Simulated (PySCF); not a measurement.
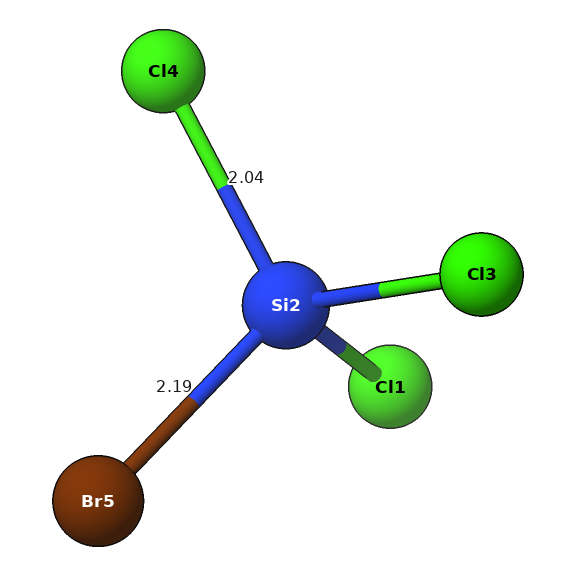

Bond lengths are marked in Å; every bond is drawn as one stick. The geometry was computed by an optimisation with PBE0-D3(BJ)/def2-SVP. No frequency run is at hand to confirm it as a minimum.

Question: Assign a bond order to each marked bond.

Answer: Si2–Cl4 single; Si2–Br5 single.

Question: Give the structure as SMILES.

Answer: Cl[Si](Cl)(Cl)Br

Time and hardware: the PBE0-D3(BJ)/def2-SVP geometry optimisation behind this (5 atoms in its input) took 41 s of wall time on one thread of Arm Neoverse V1, with a peak memory of 0.43 GiB. The host was shared with other jobs.
